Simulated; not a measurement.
# The black arsenene bilayer (AB) under a gate, part 3 of 4

Aim: charge, voltage and capacitance of the black arsenene bilayer (AB) in a field-effect set-up.

Plane-wave DFT, PBE-D3(BJ), built-in PAW.

So far. Step 6 (Gated layer, added electrons 6×10¹³ per cm²): Against the uncharged case this takes +4.08 V.

**7. Gated layer, added electrons 10×10¹³ per cm²**

input.yaml reads:

```yaml
crystal:
  lattice:
    - [4.3920650875, 0.0, 0.0]
    - [0.0, 3.7233778148, 0.0]
    - [0.0, 0.0, 45.8231850995]
  atoms:
    - { symbol: As, position: [0.0574107831, 0.0, 0.4146597951] }
    - { symbol: As, position: [0.4397986657, 0.5, 0.4146372619] }
    - { symbol: As, position: [0.9395121189, 0.0, 0.4675412175] }
    - { symbol: As, position: [0.557821847, 0.5, 0.4675144688] }
    - { symbol: As, position: [0.0604878811, 0.5, 0.5324587825] }
    - { symbol: As, position: [0.442178153, 0.0, 0.5324855312] }
    - { symbol: As, position: [0.9425892169, 0.5, 0.5853402049] }
    - { symbol: As, position: [0.5602013343, 0.0, 0.5853627381] }
  periodic: [true, true, false]
  symmetry: { detect: true }
total_charge: -0.163533
kpoints:
  mp_grid: { grid: [30, 38, 1] }
  band_path:
    path:
      - [0, 0, 0]
      - [0.5, 0, 0]
      - [0.5, 0.5, 0]
      - [0, 0, 0]
      - [0, 0.5, 0]
      - [0.5, 0.5, 0]
    npoints: 16
hamiltonian:
  xc: pbe
  dispersion: d3bj
scf:
  occupations: { method: fermi_dirac, width: 0.02585 }
  convergence: { dr2_threshold: 1.0e-10 }
output:
  forces: true
  eigenvalues: true
  write_potential: true
  write_density: true
  volumetric_format: npy
external_charges:
  - { charge: 0, barrier: 10, axis: 3, height: 30.323, sigma: 0.25 }
  - { charge: 0.163533, axis: 3, height: 31.823, sigma: 0.5 }
```

Run with:

```console
dft run input.yaml --threads 4 --pin off --max-ram 16384MiB --backend cpu --events-out ev --progress --plain --runs-dir out
```

Numbers of over 12 decimals in the logs are rounded to 6 here.

What it wrote:

```text
[...]
Crystal: 8 atoms, lattice volume = 749.361 Å³
Basis set: ecut = 420 eV, 14675 PW (Γ), exchange–correlation on 60×50×640 points (8 copies of the dense FFT grid, shifted against one another)
Bands: 73, of which v1, the nominal top of the filled ones, is band 60 counted from 1 (59 counted from 0)
Symmetry: 2 space group operations
k-points: 320 of 1140 (time reversal used)
[...]
--- Band table (eV; the first three rows and the last of 320) ---
  k-point 0: bands = [... 56 lower, -3.0355, -2.5999, -1.7890, -1.1845, -1.1300, 0.3521, 0.6045, 0.8351, ... 9 higher]
  k-point 1: bands = [... 56 lower, -3.0492, -2.6304, -1.7840, -1.1877, -1.1239, 0.3568, 0.6473, 0.8784, ... 9 higher]
  k-point 2: bands = [... 56 lower, -3.0876, -2.7128, -1.7739, -1.1996, -1.1054, 0.3705, 0.7727, 1.0051, ... 9 higher]
  k-point 319: bands = [... 56 lower, -3.2244, -3.2233, -2.9621, -2.9607, 1.0541, 1.0606, 1.3700, 1.3764, ... 9 higher]
[key lines of the parts left out:]
SCF converged after 12 iterations
Free energy (F): -38851.551196 eV
Fermi energy:    -0.827847 eV
```

Run time: 15 min. Hardware: 4 threads of Arm Neoverse V2, shared host; peak memory 9.3 GiB; 59 min of CPU time.

Against the uncharged case this takes +6.57 V.

**8. Gated layer, added electrons -1×10¹³ per cm²**

Edit input.yaml of step 7 so:

```diff
@@ -16,3 +16,3 @@
   symmetry: { detect: true }
-total_charge: -0.163533
+total_charge: 0.016353
 kpoints:
@@ -42,2 +42,2 @@
   - { charge: 0, barrier: 10, axis: 3, height: 30.323, sigma: 0.25 }
-  - { charge: 0.163533, axis: 3, height: 31.823, sigma: 0.5 }
+  - { charge: -0.016353, axis: 3, height: 31.823, sigma: 0.5 }
```

What it wrote:

```text
[...]
Crystal: 8 atoms, lattice volume = 749.361 Å³
Basis set: ecut = 420 eV, 14675 PW (Γ), exchange–correlation on 60×50×640 points (8 copies of the dense FFT grid, shifted against one another)
Bands: 72, of which v1, the nominal top of the filled ones, is band 60 counted from 1 (59 counted from 0)
Symmetry: 2 space group operations
k-points: 320 of 1140 (time reversal used)
[...]
--- Band table (eV; the first three rows and the last of 320) ---
  k-point 0: bands = [... 56 lower, -6.4434, -6.0835, -5.1849, -4.6356, -4.3949, -2.9585, -2.7463, -2.6991, ... 8 higher]
  k-point 1: bands = [... 56 lower, -6.4555, -6.1151, -5.1796, -4.6392, -4.3888, -2.9541, -2.7048, -2.6551, ... 8 higher]
  k-point 2: bands = [... 56 lower, -6.4886, -6.2013, -5.1683, -4.6526, -4.3705, -2.9413, -2.5825, -2.5265, ... 8 higher]
  k-point 319: bands = [... 56 lower, -6.5236, -6.5225, -6.4937, -6.4926, -2.1734, -2.1670, -2.1360, -2.1295, ... 8 higher]
[key lines of the parts left out:]
SCF converged after 15 iterations
Free energy (F): -38851.324894 eV
Fermi energy:    -4.493440 eV
```

Elapsed: 17 min, on 4 threads; peak memory 9 GiB; 66 min of CPU time.

Electronic bands along the path, in eV, zero at the Fermi level:

```tsv
point	band 57	band 58	band 59	band 60	band 61	band 62	band 63	band 64
Γ	-1.95	-1.59	-0.69	-0.14	0.10	1.53	1.75	1.79
X	-1.04	-1.04	-0.74	-0.73	1.00	1.00	1.36	1.36
S	-2.03	-2.03	-2.00	-2.00	2.32	2.33	2.36	2.36
Γ	-1.95	-1.59	-0.69	-0.14	0.10	1.53	1.75	1.79
Y	-2.25	-2.25	-2.09	-2.09	0.88	0.88	0.90	0.90
S	-2.03	-2.03	-2.00	-2.00	2.32	2.33	2.36	2.36
```

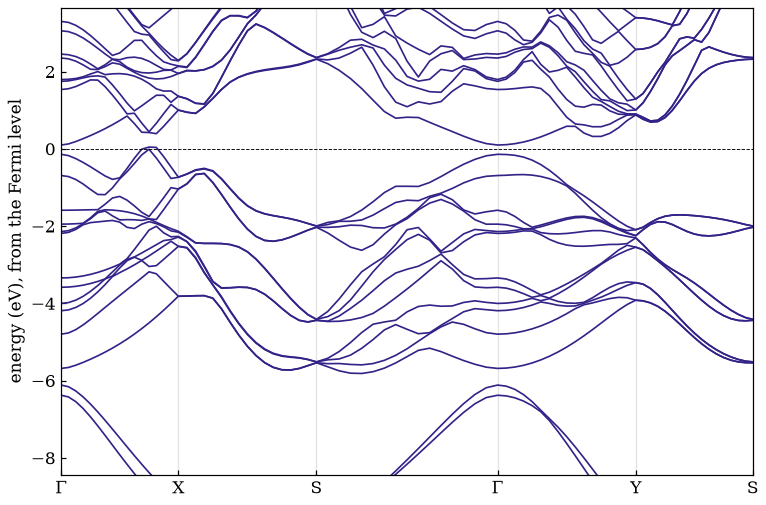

Electronic bands along the path.

Against the uncharged case this takes -0.75 V.

**9. Gated layer, added electrons -3×10¹³ per cm²**

Edit input.yaml of step 8 so:

```diff
@@ -16,3 +16,3 @@
   symmetry: { detect: true }
-total_charge: 0.016353
+total_charge: 0.04906
 kpoints:
@@ -42,2 +42,2 @@
   - { charge: 0, barrier: 10, axis: 3, height: 30.323, sigma: 0.25 }
-  - { charge: -0.016353, axis: 3, height: 31.823, sigma: 0.5 }
+  - { charge: -0.04906, axis: 3, height: 31.823, sigma: 0.5 }
```

What it wrote:

```text
[...]
Crystal: 8 atoms, lattice volume = 749.361 Å³
Basis set: ecut = 420 eV, 14675 PW (Γ), exchange–correlation on 60×50×640 points (8 copies of the dense FFT grid, shifted against one another)
Bands: 72, of which v1, the nominal top of the filled ones, is band 60 counted from 1 (59 counted from 0)
Symmetry: 2 space group operations
k-points: 320 of 1140 (time reversal used)
[...]
--- Band table (eV; the first three rows and the last of 320) ---
  k-point 0: bands = [... 56 lower, -7.1260, -6.7611, -5.8623, -5.3072, -5.0519, -3.6130, -3.4415, -3.3647, ... 8 higher]
  k-point 1: bands = [... 56 lower, -7.1382, -6.7925, -5.8569, -5.3108, -5.0458, -3.6086, -3.3996, -3.3212, ... 8 higher]
  k-point 2: bands = [... 56 lower, -7.1718, -6.8782, -5.8456, -5.3240, -5.0276, -3.5959, -3.2765, -3.1939, ... 8 higher]
  k-point 319: bands = [... 56 lower, -7.2218, -7.2206, -7.1421, -7.1408, -2.8690, -2.8623, -2.7718, -2.7651, ... 8 higher]
[key lines of the parts left out:]
SCF converged after 12 iterations
Free energy (F): -38851.146004 eV
Fermi energy:    -5.280961 eV
```

Elapsed: 15 min, on 4 threads; peak memory 9 GiB; 58 min of CPU time.

Against the uncharged case this takes -2.24 V.

**10. Gated layer, added electrons -6×10¹³ per cm²**

Edit input.yaml of step 9 so:

```diff
@@ -16,3 +16,3 @@
   symmetry: { detect: true }
-total_charge: 0.04906
+total_charge: 0.09812
 kpoints:
@@ -37,2 +37,3 @@
   eigenvalues: true
+  dos: { projected: true, e_range: [-3, 3], de: 0.01 }
   write_potential: true
@@ -40,4 +41,5 @@
   volumetric_format: npy
+  elf: true
 external_charges:
   - { charge: 0, barrier: 10, axis: 3, height: 30.323, sigma: 0.25 }
-  - { charge: -0.04906, axis: 3, height: 31.823, sigma: 0.5 }
+  - { charge: -0.09812, axis: 3, height: 31.823, sigma: 0.5 }
```

What it wrote:

```text
[...]
Crystal: 8 atoms, lattice volume = 749.361 Å³
Basis set: ecut = 420 eV, 14675 PW (Γ), exchange–correlation on 60×50×640 points (8 copies of the dense FFT grid, shifted against one another)
Bands: 72, of which v1, the nominal top of the filled ones, is band 60 counted from 1 (59 counted from 0)
Symmetry: 2 space group operations
k-points: 320 of 1140 (time reversal used)
[...]
--- Band table (eV; the first three rows and the last of 320) ---
  k-point 0: bands = [... 56 lower, -8.1610, -7.7834, -6.8914, -6.3225, -6.0516, -4.6055, -4.4925, -4.3730, ... 8 higher]
  k-point 1: bands = [... 56 lower, -8.1735, -7.8146, -6.8859, -6.3260, -6.0456, -4.6011, -4.4504, -4.3299, ... 8 higher]
  k-point 2: bands = [... 56 lower, -8.2081, -7.8991, -6.8746, -6.3389, -6.0274, -4.5886, -4.3268, -4.2036, ... 8 higher]
  k-point 319: bands = [... 56 lower, -8.2731, -8.2718, -8.1298, -8.1284, -3.9173, -3.9105, -3.7422, -3.7354, ... 8 higher]
[key lines of the parts left out:]
SCF converged after 12 iterations
Free energy (F): -38850.794985 eV
Fermi energy:    -6.375080 eV
```

It took 19 min on 4 threads; peak memory 9 GiB; 75 min of CPU time.

Against the uncharged case this takes -4.39 V.

**11. Gated layer, added electrons -10×10¹³ per cm²**

Edit input.yaml of step 10 so:

```diff
@@ -16,3 +16,3 @@
   symmetry: { detect: true }
-total_charge: 0.09812
+total_charge: 0.163533
 kpoints:
@@ -44,2 +44,2 @@
   - { charge: 0, barrier: 10, axis: 3, height: 30.323, sigma: 0.25 }
-  - { charge: -0.09812, axis: 3, height: 31.823, sigma: 0.5 }
+  - { charge: -0.163533, axis: 3, height: 31.823, sigma: 0.5 }
```

What it wrote:

```text
[...]
Crystal: 8 atoms, lattice volume = 749.361 Å³
Basis set: ecut = 420 eV, 14675 PW (Γ), exchange–correlation on 60×50×640 points (8 copies of the dense FFT grid, shifted against one another)
Bands: 72, of which v1, the nominal top of the filled ones, is band 60 counted from 1 (59 counted from 0)
Symmetry: 2 space group operations
k-points: 320 of 1140 (time reversal used)
[...]
--- Band table (eV; the first three rows and the last of 320) ---
  k-point 0: bands = [... 56 lower, -9.5607, -9.1577, -8.2839, -7.6890, -7.4076, -5.9456, -5.9089, -5.7343, ... 8 higher]
  k-point 1: bands = [... 56 lower, -9.5737, -9.1883, -8.2784, -7.6923, -7.4016, -5.9413, -5.8669, -5.6915, ... 8 higher]
  k-point 2: bands = [... 56 lower, -9.6098, -9.2711, -8.2670, -7.7045, -7.3835, -5.9291, -5.7433, -5.5662, ... 8 higher]
  k-point 319: bands = [... 56 lower, -9.6885, -9.6873, -9.4652, -9.4637, -5.3295, -5.3225, -5.0574, -5.0505, ... 8 higher]
[key lines of the parts left out:]
SCF converged after 12 iterations
Free energy (F): -38850.174789 eV
Fermi energy:    -7.822705 eV
```

Run time: 17 min. Hardware: 4 threads; peak memory 9.2 GiB.

The density of states has structure finer than the step of the table below, so its rows give means over 0.25 eV, whole bins alone (the curve runs from -3 to 1.99 eV). Peaks (eV: height): -2.770: 6.21, -2.380: 7.32, -1.990: 6.52, -1.740: 8.88, -1.590: 9.32, 1.030: 5.46, 1.930: 5.95.

Density of states against energy, zero at the Fermi level; means over each step:

```tsv
energy (eV)	density of states (states/eV a cell)
-2.75	5.14
-2.50	5.08
-2.25	5.65
-2.00	5.40
-1.75	6.71
-1.50	6.86
-1.25	5.01
-1.00	4.17
-0.75	3.55
-0.50	2.51
-0.25	1.42
0.00	0.967
0.25	0.190
0.50	0.558
0.75	1.59
1.00	4.07
1.25	3.46
1.50	4.86
1.75	4.12
```

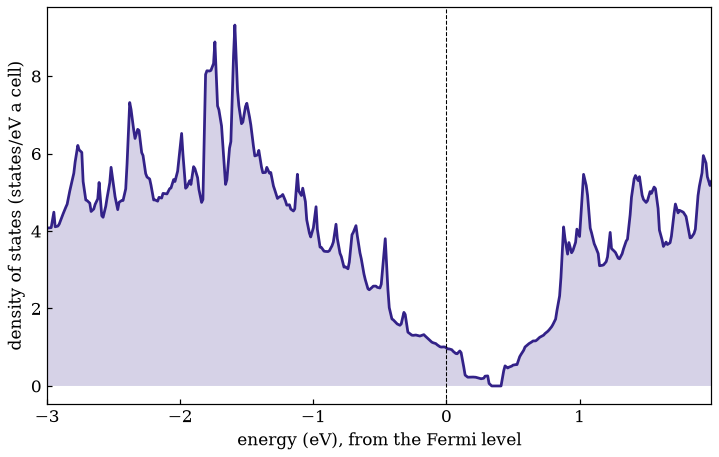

Density of states, plotted against energy.

Against the uncharged case this takes -7.25 V.

**12. The series together**

c

This step: plane-wave DFT, PBE-D3(BJ), built-in PAW; charging by gates.

The potential behind each gate is read from every run and counted from the uncharged case.

Voltage on the gate against the layer's Fermi level, from the uncharged case. The gate voltage by added electrons:

```tsv
added electrons (10¹³ per cm²)	gate voltage (V)
-10.00	-7.25
-6.00	-4.39
-3.00	-2.24
-1.00	-0.751
0.00	0
1.00	0.719
3.00	2.10
6.00	4.08
10.00	6.57
```

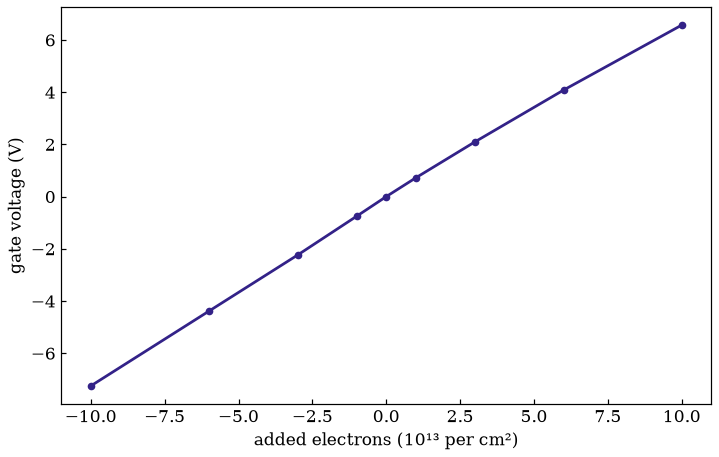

Gate voltage, plotted against added electrons.

Charge step over voltage step between neighbouring densities. Total capacitance against added electrons:

```tsv
added electrons (10¹³ per cm²)	total capacitance (µF/cm²)
-8.00	2.24
-4.50	2.24
-2.00	2.15
-0.50	2.13
0.50	2.23
2.00	2.33
4.50	2.42
8.00	2.57
```

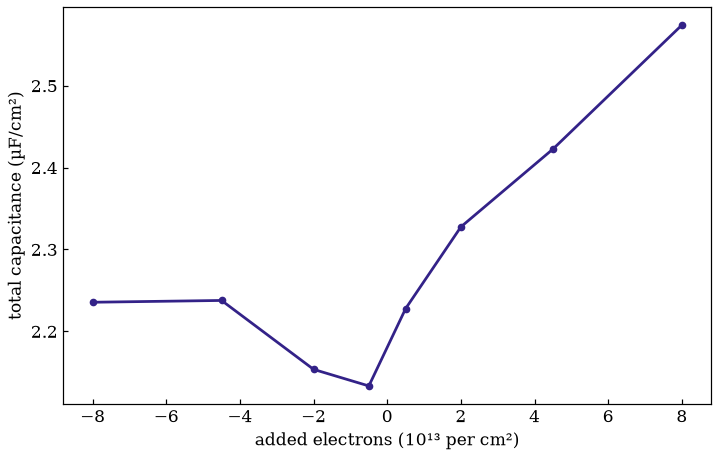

Total capacitance, plotted against added electrons.

Work function of the face away from the gate. Table of work function of the far face by added electrons:

```tsv
added electrons (1e13 /cm²)	work function of the far face (eV)
-10.00	4.32
-6.00	4.29
-3.00	4.25
-1.00	4.17
0.00	4.11
1.00	4.10
3.00	4.10
6.00	4.12
10.00	4.16
```

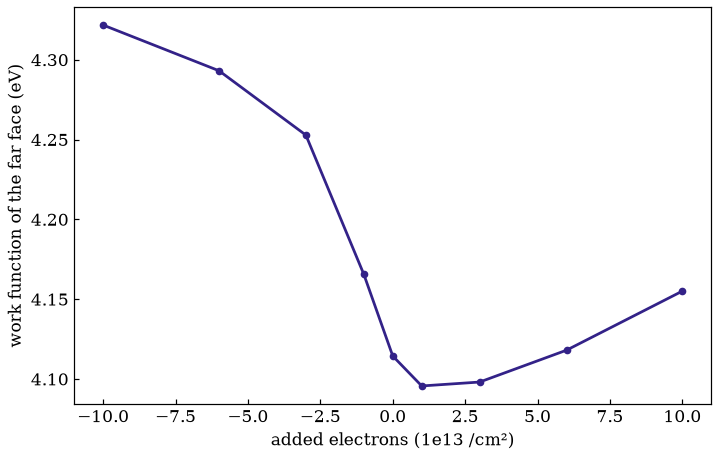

Work function of the far face against added electrons.

By hand: 10¹³ electrons per cm² are 0.001 e/Å², which by Gauss's law end a field of 0.181 V/Å. At 10×10¹³ holes per cm² the field towards a gate is 1.810 V/Å, which over the 5 Å from the outer atoms would drop 9.05 V; the run needs 7.25 V.

**13. The same run with other settings**

p

This step: plane-wave DFT, PBE-D3(BJ), built-in PAW.

A run with a changed input: it repeats the earlier run at 1 × 10¹³ added electrons per cm² with scf.mixing.algorithm to anderson, scf.mixing.beta to 0.9, scf.mixing.ndim to 8, kpoints.mp_grid.grid from [30, 38, 1] to [10, 13, 1] and basis.xc_grid to 4.

input.yaml, the sections that differ from step 11:

```yaml
total_charge: -0.016353
kpoints:
  mp_grid: { grid: [10, 13, 1] }
  band_path:
    path:
      - [0, 0, 0]
      - [0.5, 0, 0]
      - [0.5, 0.5, 0]
      - [0, 0, 0]
      - [0, 0.5, 0]
      - [0.5, 0.5, 0]
    npoints: 16
scf:
  occupations: { method: fermi_dirac, width: 0.02585 }
  convergence: { dr2_threshold: 1.0e-10 }
  mixing: { algorithm: anderson, beta: 0.9, ndim: 8 }
output:
  forces: true
  eigenvalues: true
  write_potential: true
  write_density: true
  volumetric_format: npy
external_charges:
  - { charge: 0, barrier: 10, axis: 3, height: 30.323, sigma: 0.25 }
  - { charge: 0.016353, axis: 3, height: 31.823, sigma: 0.5 }
basis:
  xc_grid: 4
# crystal, hamiltonian: as in step 11
```

What it wrote:

```text
[...]
Crystal: 8 atoms, lattice volume = 749.361 Å³
Basis set: ecut = 420 eV, 14675 PW (Γ), exchange–correlation on 120×100×1280 points (64 copies of the dense FFT grid, shifted against one another)
Bands: 73, of which v1, the nominal top of the filled ones, is band 60 counted from 1 (59 counted from 0)
Symmetry: 2 space group operations
k-points: 42 of 130 (time reversal used)
[...]
SCF iter  12: F=-38851.458693 eV  HF=-38851.458693 eV  |F-HF|=1.31e-9  |Δ(HF+E_count)|=  1.60e-10  Δρ=3.78e-8  dr2=2.33e-11  ethr=1.00e-12  ⟨swp⟩=23.8  Hψ=26729  notcnv=0
SCF 1 converged in 12 iterations: F = -38851.458693 eV  dr2 = 2.33e-11
[...]
SCF converged after 12 iterations
Stability not checked: this state was not tested for a lower state beside it, because the mixer in use, unlike msr1, does not test its closes by its own steps (another_mixer; see scf.mixing.algorithm and scf.lower_state_search)
Free energy (F): -38851.458693 eV
[...]
Internal energy: -38851.457566 eV  (E = F + TS)
E sigma→0 (E₀):  -38851.458130 eV
Entropy (-TS):   -0.001127 eV (-0.141 meV/atom)
Fermi energy:    -3.729442 eV
[...]
--- Forces (eV/Å), atoms and charges each counted from 1 ---
  atom   1  As     0.00030057     0.00000000     0.00929933
  atom   2  As     0.00059167     0.00000000     0.00860958
  atom   3  As     0.00442723     0.00000000    -0.01037203
  atom   4  As    -0.00408448     0.00000000    -0.01054347
  atom   5  As    -0.00585217     0.00000000     0.00826970
  atom   6  As     0.00555804     0.00000000     0.00867952
  atom   7  As    -0.00431515     0.00000000    -0.01495762
  atom   8  As     0.00337421     0.00000000    -0.01424789
  external charge   1     0.00000000     0.00000000     0.01674207
  external charge   2     0.00000000     0.00000000    -0.00147871
  max |Σ_I F_I| component, the external charges' with the atoms': 4.87e-7 eV/Å
--- Band table (eV; the first three rows and the last of 42) ---
  k-point 0: bands = [... 56 lower, -5.7874, -5.4258, -4.5325, -3.9835, -3.7624, -2.3254, -2.0913, -2.0399, ... 9 higher]
  k-point 1: bands = [... 56 lower, -5.8759, -5.6548, -4.5088, -4.0265, -3.7103, -2.2899, -1.7475, -1.6828, ... 9 higher]
  k-point 2: bands = [... 56 lower, -5.8638, -5.8202, -4.5543, -4.2377, -3.5584, -2.2817, -1.7699, -1.6228, ... 9 higher]
  k-point 41: bands = [... 56 lower, -5.9712, -5.9688, -5.7592, -5.7582, -1.6242, -1.6106, -1.3737, -1.3610, ... 9 higher]
```

It took 2.6 min on 4 threads; peak memory 3.2 GiB; 10 min of CPU time.

```tsv
quantity	this run	earlier run	difference
potential beyond the upper barrier and gate, less the barrier, from the Fermi level (eV)	3.357	3.351	0.0062
```

Nothing in the table moves by 0.01 in its unit.

The change did no harm here.

(Continued in part 4 of 4.)

[Logs are printed without paths, hosts, clocks, repeated set-up lines and the standing remarks that a program may print on its own settings, such as how far it seeks lower states.]

[Hosts, paths, dates, database ids (printed as entryN), source tags and the programs' standing remarks are cut or masked in the printed files.]

[Maps of the electrostatic potential energy from the program leave out the sawtooth potential of an applied field or a dipole correction, so their vacuum need not be flat; planar profiles and work functions include it.]
